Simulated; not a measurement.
# A defect in a wire: armchair graphene nanoribbon (N = 8, H edges), Mn in place of one C, part 3 of 4

Aim: how much does this defect scatter, and at which energies?

DFT PBE, plane waves, PAW; relaxation of a wire's period (the session's first sound run).

So far. Step 2 (The relaxed wire): The cell's length comes to 4.296 Å with spin left out. Step 3 (The wire at its relaxed period): At the computed energy nearest the Fermi level there are 0 channels a spin, and the thermal average gives 0.0142 G₀; the gap is 0.26 eV.

### 4. Relaxing the junction

This step: DFT PBE, plane waves, PAW; relaxation of a junction in a wire, ends held.

System of this step: armchair graphene nanoribbon (N = 8, H edges), Mn in place of one C. The cell holds 140 atoms: 111 C, 28 H and 1 Mn. Cell: a = 17.462 Å, b = 7.000 Å, c = 30.072 Å, α = 90.0°, β = 90.0°, γ = 90.0°. Regions: held atoms, 80 atoms (64 C and 16 H); free atoms, 60 atoms (47 C, 12 H and 1 Mn). Vacuum lies along a and b. The structure's axis is c.

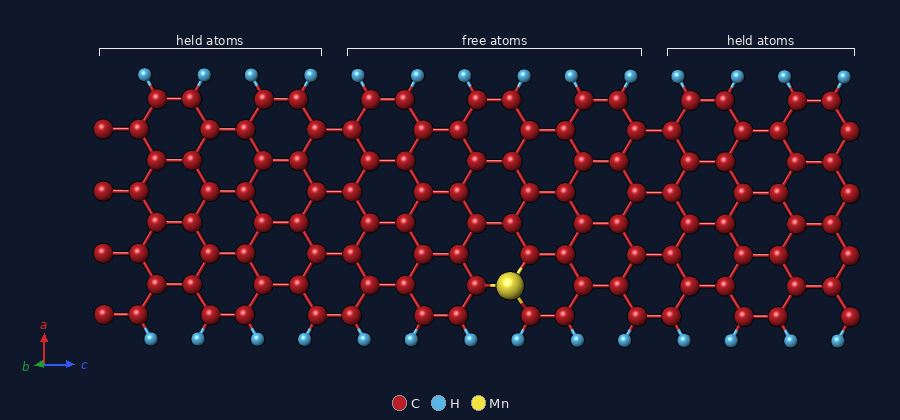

The cell of this step (carbon red, hydrogen blue, manganese yellow). Some periodic images of atoms are drawn too.

60 atoms at the defect are free to relax, while 80 stay where the perfect wire has them, so that the ends still repeat as a lead.

File input.yaml:

```yaml
crystal:
  lattice:
    - [17.462, 0.0, 0.0]
    - [0.0, 7.0, 0.0]
    - [0.0, 0.0, 30.071896712]
  atoms:
    - { symbol: C, position: [0.254433467, 0.5, 0.001031198] }
    - { symbol: C, position: [0.393956977, 0.5, 0.999982844] }
    - { symbol: C, position: [0.535233135, 0.5, 8.789e-05] }
    - { symbol: C, position: [0.676546807, 0.5, 0.999911674] }
    - { symbol: C, position: [0.254433467, 0.5, 0.046587849] }
    - { symbol: C, position: [0.393956977, 0.5, 0.047636204] }
    - { symbol: C, position: [0.535233135, 0.5, 0.047531158] }
    - { symbol: C, position: [0.676546807, 0.5, 0.047707374] }
    - { symbol: H, position: [0.800420739, 0.5, 0.05535775] }
    - { symbol: H, position: [0.199555602, 0.5, 0.063689869] }
    - { symbol: C, position: [0.323429535, 0.5, 0.071340245] }
    - { symbol: C, position: [0.464743207, 0.5, 0.071516461] }
    - { symbol: C, position: [0.606019364, 0.5, 0.071411415] }
    - { symbol: C, position: [0.745542874, 0.5, 0.07245977] }
    - { symbol: C, position: [0.323429535, 0.5, 0.119135945] }
    - { symbol: C, position: [0.464743207, 0.5, 0.118959729] }
    - { symbol: C, position: [0.606019364, 0.5, 0.119064775] }
    - { symbol: C, position: [0.745542874, 0.5, 0.118016421] }
    - { symbol: H, position: [0.199555602, 0.5, 0.126786321] }
    - { symbol: H, position: [0.800420739, 0.5, 0.135118441] }
    - { symbol: C, position: [0.254433467, 0.5, 0.143888341] }
    - { symbol: C, position: [0.393956977, 0.5, 0.142839987] }
    - { symbol: C, position: [0.535233135, 0.5, 0.142945033] }
    - { symbol: C, position: [0.676546807, 0.5, 0.142768816] }
    - { symbol: C, position: [0.254433467, 0.5, 0.189444992] }
    - { symbol: C, position: [0.393956977, 0.5, 0.190493347] }
    - { symbol: C, position: [0.535233135, 0.5, 0.190388301] }
    - { symbol: C, position: [0.676546807, 0.5, 0.190564517] }
    - { symbol: H, position: [0.800420739, 0.5, 0.198214893] }
    - { symbol: H, position: [0.199555602, 0.5, 0.206547012] }
[... 104 atom lines left out ...]
    - { symbol: C, position: [0.323429535, 0.5, 0.976278803] }
    - { symbol: C, position: [0.464743207, 0.5, 0.976102587] }
    - { symbol: C, position: [0.606019364, 0.5, 0.976207633] }
    - { symbol: C, position: [0.745542874, 0.5, 0.975159278] }
    - { symbol: H, position: [0.199555602, 0.5, 0.983929178] }
    - { symbol: H, position: [0.800420739, 0.5, 0.992261298] }
magnetization:
  spin_polarized: true
kpoints:
  mp_grid: { grid: [1, 1, 1] }
scf:
  occupations: { method: fermi_dirac, width: 0.1 }
hamiltonian:
  xc: pbe
relax:
  constraints:
    - { sites: [0, 1, 2, 3, 4, 5, 6, 7, 8, 9, 10, 11, 12, 13, 14, 15, 16, 17, 18, 19, 20, 21, 22, 23, 24, 25, 26, 27, 28, 29, 30, 31, 32, 33, 34, 35, 36, 37, 38, 39, 100, 101, 102, 103, 104, 105, 106, 107, 108, 109, 110, 111, 112, 113, 114, 115, 116, 117, 118, 119, 120, 121, 122, 123, 124, 125, 126, 127, 128, 129, 130, 131, 132, 133, 134, 135, 136, 137, 138, 139] }
  f_tol: 0.04
  max_steps: 35
```

Command:

```console
dft run input.yaml --threads 16 --pin off --max-ram 61440MiB --backend cuda --events-out ev --progress --plain --runs-dir out --max-vram 78GiB
```

Numbers of over 12 decimals in the logs are rounded to 6 here.

What it wrote:

```text
[...]
GPU FFT provider: cuFFT
GPU libraries: cuBLAS 13.8.1, cuFFT 12.4.0, cuSOLVER 12.3.2
[...]
Crystal: 140 atoms, lattice volume = 3675.808 Å³
Basis set: ecut = 420 eV, 71977 PW (Γ), exchange–correlation on 240×96×432 points (8 copies of the dense FFT grid, shifted against one another)
Bands: 386, of which v1, the nominal top of the filled ones, is band 244 counted from 1 (243 counted from 0)
Symmetry: 1 space group operations
[...]
k-points: 1
[...]
Starting moments: Σ|m| = 4 μB on 1 of 140 sites
[...]
GPU buffer pool allocated for 1244160 grid points (all kernels)
[...]
SCF iter   1: F=—  HF=-32268.099670 eV  |F-HF|=—  |Δ(HF+E_count)|=         —  Δρ=4.15e-2 (↑3.91e-2 ↓4.15e-2)  dr2=2.18e2  dr2_m=6.88e0  M=1.196 μB ∫|m|=2.402 μB  β_m=0.30  ethr=3.10e-3  ⟨swp⟩=5.5  Hψ=3523  notcnv=0  defer=158
[...]
spin=Collinear: LDOS preconditioning applied to the charge; magnetization (m = ρ↑ − ρ↓) channel mixes plain (no charge-response kernel on spin).
SCF iter   2: F=—  HF=-32209.194251 eV  |F-HF|=—  |Δ(HF+E_count)|=    5.89e1  Δρ=2.73e-2 (↑2.34e-2 ↓2.73e-2)  dr2=7.24e1  dr2_m=4.13e0  M=1.080 μB ∫|m|=2.348 μB  β_m=0.30  ethr=3.10e-3  ⟨swp⟩=3.0  Hψ=1472  notcnv=0  defer=230
[...]
SCF iter   8: F=—  HF=-32185.699885 eV  |F-HF|=—  |Δ(HF+E_count)|=   4.35e-2  Δρ=2.09e-3 (↑1.97e-3 ↓2.09e-3)  dr2=6.14e-3  dr2_m=1.38e-1  M=1.344 μB ∫|m|=2.363 μB  β_m=0.30  ethr=1.55e-5  ⟨swp⟩=3.5  Hψ=988  notcnv=0  defer=226
[...]
spin-set hold released at iteration 8 (site moments contracting): the magnetisation degrees of freedom join the quasi-Newton model from the next iteration; the mixer history was flushed
SCF iter   9: F=—  HF=-32185.717647 eV  |F-HF|=—  |Δ(HF+E_count)|=   1.78e-2  Δρ=1.78e-3 (↑1.60e-3 ↓1.78e-3)  dr2=4.44e-3  dr2_m=9.54e-2  M=1.318 μB ∫|m|=2.339 μB  β_m=0.48  ethr=1.26e-6  ⟨swp⟩=2.0  Hψ=1378  notcnv=0  defer=226
[...]
SCF iter  18: F=-32185.759213 eV  HF=-32185.759213 eV  |F-HF|=1.73e-7  |Δ(HF+E_count)|=   1.81e-7  Δρ=4.38e-6 (↑4.38e-6 ↓4.18e-6)  dr2=8.36e-7  dr2_m=5.18e-7  M=0.994 μB ∫|m|=1.850 μB  ethr=9.39e-10  ⟨swp⟩=3.0  Hψ=1576  notcnv=0
SCF 1 converged in 18 iterations: F = -32185.759213 eV  dr2 = 8.36e-7
[...]
relax step   1: F+E_penalty+E_count = -32185.75921315 eV  Δ(F+E_penalty+E_count) = +0.000e0 eV  max|allowed force component| = 1.290e1 eV/Å  Δτ_max = 0.0000 Å  (18 SCF iters, dr2 threshold 4.00e-5 eV, accepted)
[...]
GPU FFT provider: cuFFT
GPU libraries: cuBLAS 13.8.1, cuFFT 12.4.0, cuSOLVER 12.3.2
[...]
Starting moments: Σ|m| = 4 μB on 1 of 140 sites; this step starts from the density that it was given
[...]
GPU buffer pool allocated for 1244160 grid points (all kernels)
[...]
SCF iter  12: F=-32188.631609 eV  HF=-32188.631613 eV  |F-HF|=3.78e-6  |Δ(HF+E_count)|=   2.21e-5  Δρ=9.34e-6 (↑4.70e-6 ↓9.34e-6)  dr2=6.74e-6  dr2_m=8.45e-7  M=1.523 μB ∫|m|=2.691 μB  ethr=3.16e-9  ⟨swp⟩=1.0  Hψ=1831  notcnv=0
SCF 2 converged in 12 iterations: F = -32188.631609 eV  dr2 = 6.74e-6
[...]
relax step   2: F+E_penalty+E_count = -32188.63160913 eV  Δ(F+E_penalty+E_count) = -2.872e0 eV  max|allowed force component| = 7.636e0 eV/Å  Δτ_max = 0.1788 Å  (12 SCF iters, dr2 threshold 1.00e-4 eV, accepted)
[...]
GPU FFT provider: cuFFT
GPU libraries: cuBLAS 13.8.1, cuFFT 12.4.0, cuSOLVER 12.3.2
[...]
GPU buffer pool allocated for 1244160 grid points (all kernels)
[...]
SCF iter   8: F=-32190.214096 eV  HF=-32190.214063 eV  |F-HF|=3.29e-5  |Δ(HF+E_count)|=   8.38e-5  Δρ=2.14e-5 (↑1.81e-5 ↓2.14e-5)  dr2=1.34e-5  dr2_m=1.11e-5  M=1.981 μB ∫|m|=3.197 μB  ethr=2.05e-8  ⟨swp⟩=1.5  Hψ=1962  notcnv=0
SCF 3 converged in 8 iterations: F = -32190.214096 eV  dr2 = 1.34e-5
[...]
relax step   3: F+E_penalty+E_count = -32190.21409627 eV  Δ(F+E_penalty+E_count) = -1.582e0 eV  max|allowed force component| = 2.806e0 eV/Å  Δτ_max = 0.1994 Å  (8 SCF iters, dr2 threshold 1.00e-4 eV, accepted)
[... from here on, the SCF cycles and remarks between the steps are left out ...]
relax step   4: F+E_penalty+E_count = -32190.52634796 eV  Δ(F+E_penalty+E_count) = -3.123e-1 eV  max|allowed force component| = 8.111e-1 eV/Å  Δτ_max = 0.2000 Å  (9 SCF iters, dr2 threshold 1.00e-4 eV, accepted)
relax step   5: F+E_penalty+E_count = -32190.62452399 eV  Δ(F+E_penalty+E_count) = -9.818e-2 eV  max|allowed force component| = 2.203e-1 eV/Å  Δτ_max = 0.2000 Å  (8 SCF iters, dr2 threshold 5.49e-5 eV, accepted)
relax step   6: F+E_penalty+E_count = -32190.66235084 eV  Δ(F+E_penalty+E_count) = -3.783e-2 eV  max|allowed force component| = 1.364e-1 eV/Å  Δτ_max = 0.2000 Å  (9 SCF iters, dr2 threshold 3.58e-6 eV, accepted)
relax step   7: F+E_penalty+E_count = -32190.68843855 eV  Δ(F+E_penalty+E_count) = -2.609e-2 eV  max|allowed force component| = 2.039e-1 eV/Å  Δτ_max = 0.1950 Å  (12 SCF iters, accepted)
relax step   8: F+E_penalty+E_count = -32190.70224642 eV  Δ(F+E_penalty+E_count) = -1.381e-2 eV  max|allowed force component| = 3.311e-1 eV/Å  Δτ_max = 0.1341 Å  (7 SCF iters, dr2 threshold 1.59e-5 eV, accepted)
relax step   9: F+E_penalty+E_count = -32190.72375436 eV  Δ(F+E_penalty+E_count) = -2.151e-2 eV  max|allowed force component| = 3.598e-1 eV/Å  Δτ_max = 0.1949 Å  (6 SCF iters, dr2 threshold 1.00e-4 eV, accepted)
relax step  10: F+E_penalty+E_count = -32190.74765461 eV  Δ(F+E_penalty+E_count) = -2.390e-2 eV  max|allowed force component| = 2.900e-1 eV/Å  Δτ_max = 0.1949 Å  (7 SCF iters, dr2 threshold 1.00e-4 eV, accepted)
relax step  11: F+E_penalty+E_count = -32190.76378487 eV  Δ(F+E_penalty+E_count) = -1.613e-2 eV  max|allowed force component| = 2.078e-1 eV/Å  Δτ_max = 0.1904 Å  (9 SCF iters, dr2 threshold 5.47e-5 eV, accepted)
relax step  12: F+E_penalty+E_count = -32190.77294574 eV  Δ(F+E_penalty+E_count) = -9.161e-3 eV  max|allowed force component| = 1.341e-1 eV/Å  Δτ_max = 0.1633 Å  (9 SCF iters, dr2 threshold 2.22e-5 eV, accepted)
relax step  13: F+E_penalty+E_count = -32190.77550074 eV  Δ(F+E_penalty+E_count) = -2.555e-3 eV  max|allowed force component| = 6.743e-2 eV/Å  Δτ_max = 0.0292 Å  (8 SCF iters, dr2 threshold 7.50e-6 eV, accepted)
[...]
atom   9  H     -0.00111747    -0.00000396    -0.00078845
  atom  10  H      0.00068947     0.00016372     0.00048687
  atom  11  C     -0.02007396    -0.00031477    -0.04887575
  atom  12  C      0.02572422    -0.00075880    -0.08188280
  atom  13  C      0.01434493     0.00014530    -0.00625424
  atom  14  C     -0.03352474    -0.00028521    -0.07236785
  atom  15  C     -0.02560631    -0.00015556     0.04748803
  atom  16  C      0.04136962    -0.00105654     0.07998785
  atom  17  C      0.01401708     0.00097491     0.01298435
  atom  18  C     -0.05052521     0.00024521     0.07305179
  atom  19  H      0.00110062     0.00055793    -0.00040785
  atom  20  H     -0.00094403     0.00034558     0.00127972
  atom  21  C      0.01685582     0.00205940    -0.05406674
  atom  22  C      0.00594906     0.00973536     0.00020123
  atom  23  C     -0.04081495     0.00315318    -0.08193126
  atom  24  C      0.02944383    -0.00132530    -0.10918928
  atom  25  C      0.04395954    -0.00770151     0.05682593
  atom  26  C      0.02379012    -0.00540619     0.00506938
  atom  27  C     -0.05360057     0.00254102     0.07665949
  atom  28  C      0.05225042    -0.01157253     0.10785396
  atom  29  H     -0.00158704     0.01025335    -0.00202120
  atom  30  H      0.00011427     0.00097005    -0.00009202
  atom  31  C     -0.03697314    -0.11954834    -0.07728584
  atom  32  C      0.02438047    -0.06531878    -0.13489595
  atom  33  C      0.01465779     0.00389254    -0.01304611
  atom  34  C     -0.04455372     0.01876650    -0.11810550
  atom  35  C     -0.03240277     0.19576116    -0.03615152
  atom  36  C      0.05090923     0.08185408    -0.02097870
  atom  37  C      0.01511492    -0.02115869    -0.06695486
  atom  38  C     -0.06295052    -0.04966094     0.09797074
  atom  39  H     -0.00881459    -0.03189473    -0.01320636
  atom  40  H     -0.00045694     0.01041254     0.01052636
[...]
atom 129  H     -0.00106691     0.00002735    -0.00075117
  atom 130  H      0.00087128     0.00057538     0.00052090
  atom 131  C     -0.00950955    -0.00113961    -0.03031384
  atom 132  C      0.03327056    -0.00023782    -0.07382835
  atom 133  C      0.02082631     0.00080374    -0.00721535
  atom 134  C     -0.03349217    -0.00045655    -0.06464474
  atom 135  C     -0.02549012     0.00019206     0.02899117
  atom 136  C      0.02222230    -0.00014592     0.07373618
  atom 137  C      0.00905113     0.00010936     0.01117523
  atom 138  C     -0.04038860    -0.00008243     0.06539579
  atom 139  H      0.00063603     0.00005505     0.00012625
  atom 140  H     -0.00108148     0.00011344     0.00123065
  max |Σ_I F_I| component: 4.23e-4 eV/Å
--- Relaxed structure (16 steps of the walk, 16 accepted, 0 SCFs on fresh bases) ---
  F+E_penalty+E_count = -32190.77772818 eV   max|allowed force component| = 3.010e-2 eV/Å
  atoms:
    - { symbol: C, position: [0.254433467, 0.5, 0.001031198] }
    - { symbol: C, position: [0.393957, 0.5, 0.999983] }
    - { symbol: C, position: [0.535233, 0.5, 8.789000000000001e-5] }
    - { symbol: C, position: [0.676547, 0.5, 0.999911674] }
    - { symbol: C, position: [0.254433467, 0.5, 0.046587849] }
    - { symbol: C, position: [0.393957, 0.5, 0.047636204] }
    - { symbol: C, position: [0.535233, 0.5, 0.047531] }
    - { symbol: C, position: [0.676547, 0.5, 0.047707] }
    - { symbol: H, position: [0.800421, 0.5, 0.05535775] }
    - { symbol: H, position: [0.199556, 0.5, 0.063689869] }
    - { symbol: C, position: [0.323430, 0.5, 0.071340245] }
    - { symbol: C, position: [0.464743, 0.5, 0.071516] }
    - { symbol: C, position: [0.606019364, 0.5, 0.071411415] }
    - { symbol: C, position: [0.745542874, 0.5, 0.07245977] }
    - { symbol: C, position: [0.323430, 0.5, 0.119135945] }
    - { symbol: C, position: [0.464743, 0.5, 0.118960] }
    - { symbol: C, position: [0.606019364, 0.5, 0.119065] }
    - { symbol: C, position: [0.745542874, 0.5, 0.118016421] }
    - { symbol: H, position: [0.199556, 0.5, 0.126786321] }
    - { symbol: H, position: [0.800421, 0.5, 0.135118441] }
    - { symbol: C, position: [0.254433467, 0.5, 0.143888341] }
    - { symbol: C, position: [0.393957, 0.5, 0.142839987] }
    - { symbol: C, position: [0.535233, 0.5, 0.142945033] }
    - { symbol: C, position: [0.676547, 0.5, 0.142768816] }
    - { symbol: C, position: [0.254433467, 0.5, 0.189445] }
    - { symbol: C, position: [0.393957, 0.5, 0.190493347] }
    - { symbol: C, position: [0.535233, 0.5, 0.190388] }
    - { symbol: C, position: [0.676547, 0.5, 0.190564517] }
    - { symbol: H, position: [0.800421, 0.5, 0.198214893] }
    - { symbol: H, position: [0.199556, 0.5, 0.206547012] }
    - { symbol: C, position: [0.323430, 0.5, 0.214197388] }
    - { symbol: C, position: [0.464743, 0.5, 0.214373604] }
    - { symbol: C, position: [0.606019364, 0.5, 0.214269] }
    - { symbol: C, position: [0.745542874, 0.5, 0.215316913] }
    - { symbol: C, position: [0.323430, 0.5, 0.261993088] }
    - { symbol: C, position: [0.464743, 0.5, 0.261816872] }
    - { symbol: C, position: [0.606019364, 0.5, 0.261921918] }
    - { symbol: C, position: [0.745542874, 0.5, 0.260874] }
    - { symbol: H, position: [0.199556, 0.5, 0.269643] }
    - { symbol: H, position: [0.800421, 0.5, 0.277975584] }
    - { symbol: C, position: [0.254453, 0.505314, 0.286641] }
    - { symbol: C, position: [0.393958, 0.503690, 0.285609] }
    - { symbol: C, position: [0.535150, 0.501238, 0.285669] }
    - { symbol: C, position: [0.676557, 0.498591, 0.285555] }
    - { symbol: C, position: [0.254594, 0.521433, 0.332063] }
    - { symbol: C, position: [0.394046, 0.515988, 0.333074] }
    - { symbol: C, position: [0.535061, 0.505076, 0.333136] }
    - { symbol: C, position: [0.676358, 0.495066, 0.333463] }
    - { symbol: H, position: [0.799930, 0.480005, 0.341202] }
    - { symbol: H, position: [0.199840, 0.525285, 0.349291] }
[...]
- { symbol: H, position: [0.201438, 0.614665, 0.409345] }
    - { symbol: H, position: [0.799361, 0.475201, 0.421033] }
[...]
- { symbol: H, position: [0.798928, 0.466850, 0.483764] }
    - { symbol: H, position: [0.200970, 0.643187, 0.489998] }
[...]
- { symbol: Mn, position: [0.301055, 0.618761, 0.556464] }
[...]
- { symbol: H, position: [0.199352, 0.333613, 0.558198] }
    - { symbol: H, position: [0.799350, 0.470027, 0.563607] }
[...]
- { symbol: H, position: [0.800002, 0.493855, 0.626611] }
    - { symbol: H, position: [0.207846, 0.370412, 0.641266] }
[...]
- { symbol: H, position: [0.199681, 0.505694, 0.698039] }
    - { symbol: H, position: [0.800318, 0.498743, 0.706425] }
[...]
- { symbol: H, position: [0.800421, 0.5, 0.769643464] }
    - { symbol: H, position: [0.199556, 0.5, 0.777975584] }
[...]
- { symbol: H, position: [0.199556, 0.5, 0.841072] }
    - { symbol: H, position: [0.800421, 0.5, 0.849404155] }
[...]
- { symbol: C, position: [0.254433467, 0.5, 0.903730706] }
    - { symbol: C, position: [0.393957, 0.5, 0.904779] }
    - { symbol: C, position: [0.535233, 0.5, 0.904674] }
    - { symbol: C, position: [0.676547, 0.5, 0.904850] }
    - { symbol: H, position: [0.800421, 0.5, 0.912500607] }
    - { symbol: H, position: [0.199556, 0.5, 0.920833] }
    - { symbol: C, position: [0.323430, 0.5, 0.928483102] }
    - { symbol: C, position: [0.464743, 0.5, 0.928659318] }
    - { symbol: C, position: [0.606019364, 0.5, 0.928554272] }
    - { symbol: C, position: [0.745542874, 0.5, 0.929603] }
    - { symbol: C, position: [0.323430, 0.5, 0.976278803] }
    - { symbol: C, position: [0.464743, 0.5, 0.976102587] }
    - { symbol: C, position: [0.606019364, 0.5, 0.976207633] }
    - { symbol: C, position: [0.745542874, 0.5, 0.975159] }
    - { symbol: H, position: [0.199556, 0.5, 0.983929178] }
    - { symbol: H, position: [0.800421, 0.5, 0.992261298] }
[key lines of the parts left out:]
SCF converged after 10 iterations
Magnetization: 2.1790 μB (244.5895 up, 242.4105 down)
Free energy (F): -32190.777728 eV
Fermi energy:    -0.722857 eV
```

Wall time 27 s (1 × NVIDIA GB200 with 16 threads of Arm Neoverse V2, shared host); peak memory 2.2 GiB; 80 s of CPU time.

The steps of the relaxation:

```
step  energy less that of the first step (eV)  largest force component (eV/Å)
   1                                   0.0000                         12.8982
   2                                  -2.8724                          7.6361
   3                                  -4.4549                          2.8065
   4                                  -4.7671                          0.8111
   5                                  -4.8653                          0.2203
   6                                  -4.9031                          0.1364
   7                                  -4.9292                          0.2039
   8                                  -4.9430                          0.3311
   9                                  -4.9645                          0.3598
  10                                  -4.9884                          0.2900
  11                                  -5.0046                          0.2078
  12                                  -5.0137                          0.1341
  13                                  -5.0163                          0.0674
  14                                  -5.0175                          0.0370
  15                                  -5.0181                          0.0381
  16                                  -5.0185                          0.0301
```

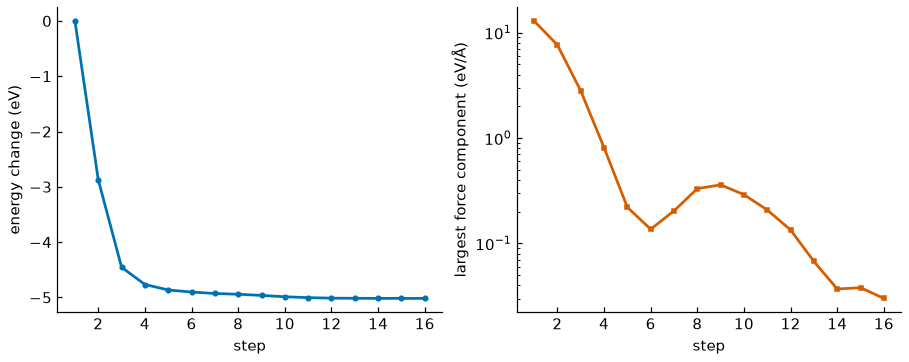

Energy and largest force along the relaxation.

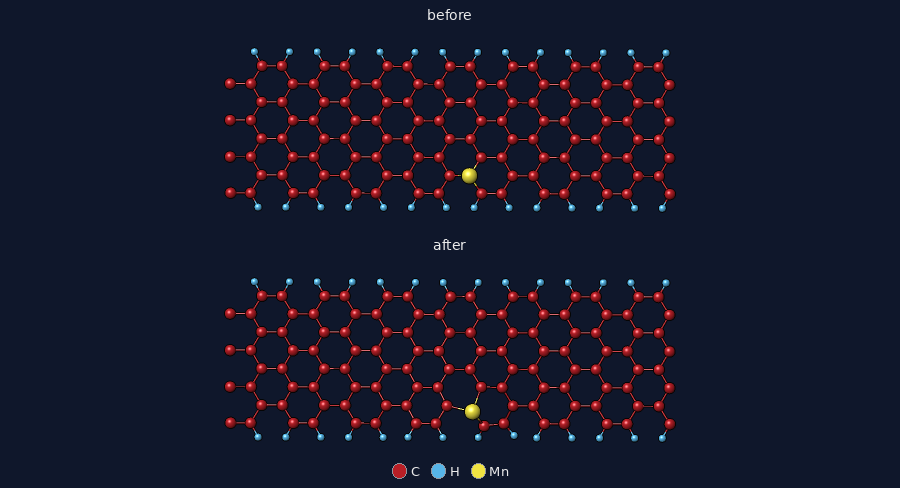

Before and after, at one scale.

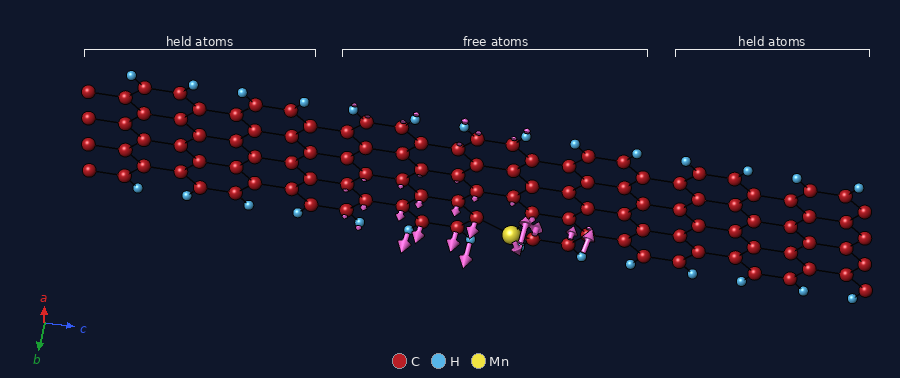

Displacements in the relaxation, exaggerated; the longest in the cell stands for 1.17 Å. Some periodic images of atoms are drawn too.

The atoms that moved most (Å):

```
atom      dx      dy      dz  length
 H79  -0.004  -1.165   0.085   1.168
 H70   0.025   1.002  -0.068   1.005
 H90   0.145  -0.907   0.185   0.937
 H59   0.033   0.803  -0.095   0.809
 C65   0.014   0.801  -0.067   0.804
 C61   0.010   0.675  -0.071   0.679
 C71   0.006   0.664  -0.085   0.670
 C81  -0.170  -0.598   0.068   0.625
```

Numbers from this step:

| Property | Result |
| --- | --- |
| energy at zero smearing | -32190.6652 eV |
| total moment | 2.179 μB |
| absolute moment | 3.206 μB |

(Part 3 of 4 ends here.)

[Logs are printed without paths, hosts, clocks, repeated set-up lines and the standing remarks that a program may print on its own settings, such as how far it seeks lower states.]

[Hosts, paths, dates, database ids (printed as entryN), source tags and the programs' standing remarks are cut or masked in the printed files.]
